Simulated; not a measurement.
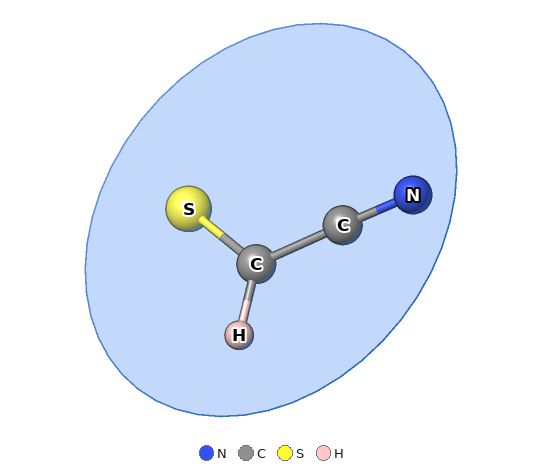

All proper rotation axes (lines) and mirror planes (discs) of the structure are drawn in. Distant atoms are faded towards the background colour. The geometry was computed by an optimisation with PBE0-D4/def2-TZVP. No frequency run is at hand to confirm it as a minimum.

Question: Name the symmetry elements and the point group.

Answer: It has 1 mirror plane. Point group Cs. The group has 2 operations. The geometry is achiral, and symmetry allows a dipole moment.

Time and hardware: the PBE0-D4/def2-TZVP run behind this (5 atoms in its input) took 18 s (wall time) on 2 threads of Arm Neoverse V1. The host was shared, and the program was a development build.
